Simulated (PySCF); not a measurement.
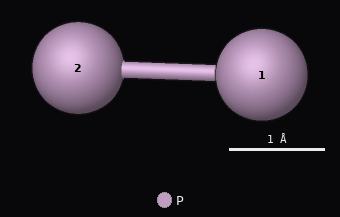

Figure 1. The input geometry (ball-and-stick view, seen at a tilt; atoms are numbered from 1 in the order of the input). Bond lengths as drawn: P–P 1.98 Å.

## Run report: P$_{2}$ (charge +1), EPR calculation

The run: EPR calculation of P$_{2}$, charge +1, multiplicity 2, SMILES P#[P+]. Method and program: UKS B3LYP, pcH-1 on P, non-relativistic, mean-field spin-orbit, GIAO (PySCF 2.14.0).

## Input file
```
{"job": {"kind": "epr", "basis": "pcH-1"}, "charge": 1, "multiplicity": 2}
P     -0.834712    -0.366819     0.342562
P      0.845730     0.371891    -0.399157
```

The first line tells a small driver script what to run in PySCF; the rest is the geometry in Å.

Command:
```bash
OMP_NUM_THREADS=1 python <driver script> task.json out
```

## What the program printed
```
UKS, coarse grid
  cycle   1  E = -682.30315564  |g| = 2.32e-01
  cycle   2  E = -682.31705319  |g| = 1.38e-01
  cycle   3  E = -682.32230423  |g| = 9.15e-03
  cycle   4  E = -682.32234907  |g| = 2.92e-03
  cycle   5  E = -682.32235312  |g| = 7.11e-04
UKS, final grid
  cycle   1  E = -682.32234026  |g| = 4.72e-04
  cycle   2  E = -682.32234034  |g| = 3.41e-04
  cycle   3  E = -682.32234041  |g| = 2.79e-05
  cycle   4  E = -682.32234041  |g| = 5.16e-05
  cycle   5  E = -682.32234041  |g| = 4.77e-06
internal stability: stable
E = -682.32234041 Eh   <S^2> = 0.7519 (exact 0.7500)
g shifts (ppm)      1          2          3
  rmc          -161       -161       -161
  gc             43         -8         40
  oz_so       -6215        -46     718922
  total       -6334       -215     718801
hyperfine (MHz)  atom isotope    a_iso     a_fc   dipolar eigenvalues
    0   31P      32.45      32.45   -176.80   -172.31    349.11
    1   31P      32.45      32.45   -176.80   -172.31    349.12
```

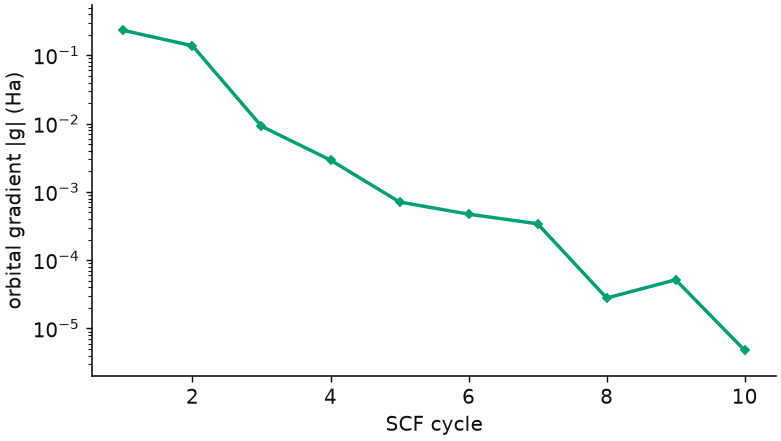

Figure 2. Convergence of the self-consistent field: orbital gradient |g| against the SCF cycle. All cycles printed in the log are drawn one after another.

## Results in brief

| quantity | value |
| --- | --- |
| outcome | converged |
| total energy | −682.322340 hartree |
| ⟨S²⟩ | 0.752 |
| isotropic g | 2.2397 |
| hardware | 1 CPU thread, shared host |
| wall time | 4.1 s |
| peak memory | 0.47 GiB |

## Notes

Checks after the run noted: orbitally degenerate or nearly so: second-order g, spin-orbit hyperfine and D do not apply.

Hardware: one thread of Arm Neoverse V2. The machine was shared with other jobs.
